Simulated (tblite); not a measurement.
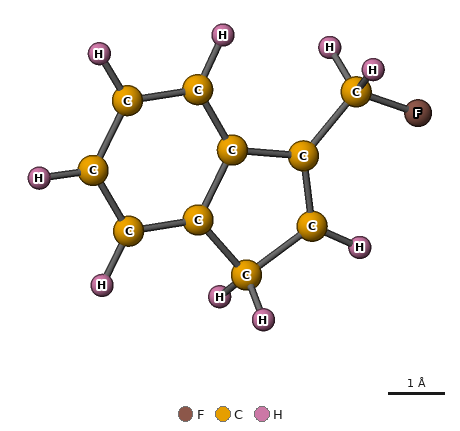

C₁₀H₉F, before the relaxation. Style: ball-and-stick. Shown at a tilt.

Level of theory: tblite 0.8.0, GFN2-xTB geometry optimisation, gas phase.

```xyz
20

F    -3.7686    0.3349    0.1363
C    -2.5679    0.9557    0.0363
C    -1.4467   -0.0411    0.0659
C    -1.5217   -1.3716    0.1431
C    -0.1664   -2.0388    0.1437
C     0.7246   -0.8425    0.0187
C     2.1133   -0.7962   -0.0440
C     2.7335    0.4543   -0.1425
C     1.9641    1.6214   -0.1885
C     0.5588    1.5682   -0.1223
C    -0.0461    0.3262   -0.0227
H    -2.4865    1.6389    0.8923
H    -2.5633    1.5294   -0.8735
H    -2.4402   -1.9385    0.2241
H     0.0119   -2.5740    1.0688
H    -0.0639   -2.6970   -0.7165
H     2.7058   -1.7046   -0.0038
H     3.8105    0.5092   -0.1971
H     2.4568    2.5909   -0.2668
H    -0.0132    2.4858   -0.1546
```

What does the optimiser find from here?

H15 moves most after the best rigid fit: 0.028 Å. By element the largest moves are H 0.028 Å, C 0.024 Å, F 0.008 Å. Near-neighbour distances that change, for instance: C9–C10 1.408 → 1.385 Å, C2–H13 1.076 → 1.098 Å, F1–C2 1.355 → 1.373 Å, C4–C5 1.511 → 1.496 Å. Bond angles that change, for instance: H15–C5–H16 111.1° → 107.2°, C4–C5–C6 100.4° → 102.5°. The energy falls by 0.069 eV in 20 geometry steps.

The structure at the end:

```xyz
20

F    -3.7754    0.3389    0.1348
C    -2.5487    0.9495    0.0461
C    -1.4386   -0.0464    0.0633
C    -1.5342   -1.3800    0.1522
C    -0.1821   -2.0211    0.1381
C     0.7346   -0.8426    0.0231
C     2.1104   -0.7838   -0.0399
C     2.7177    0.4602   -0.1450
C     1.9593    1.6209   -0.1862
C     0.5762    1.5708   -0.1243
C    -0.0342    0.3311   -0.0195
H    -2.4739    1.6374    0.8982
H    -2.5472    1.5251   -0.8885
H    -2.4455   -1.9448    0.2257
H    -0.0002   -2.5928    1.0512
H    -0.0716   -2.7098   -0.7027
H     2.7073   -1.6840   -0.0088
H     3.7946    0.5261   -0.1951
H     2.4544    2.5775   -0.2680
H    -0.0082    2.4785   -0.1579
```

The GFN2-xTB geometry optimisation behind this (20 atoms in its input) needed 0.14 s on one thread of Arm Neoverse V2, with a peak memory of 0.18 GiB. The host was shared with other jobs.
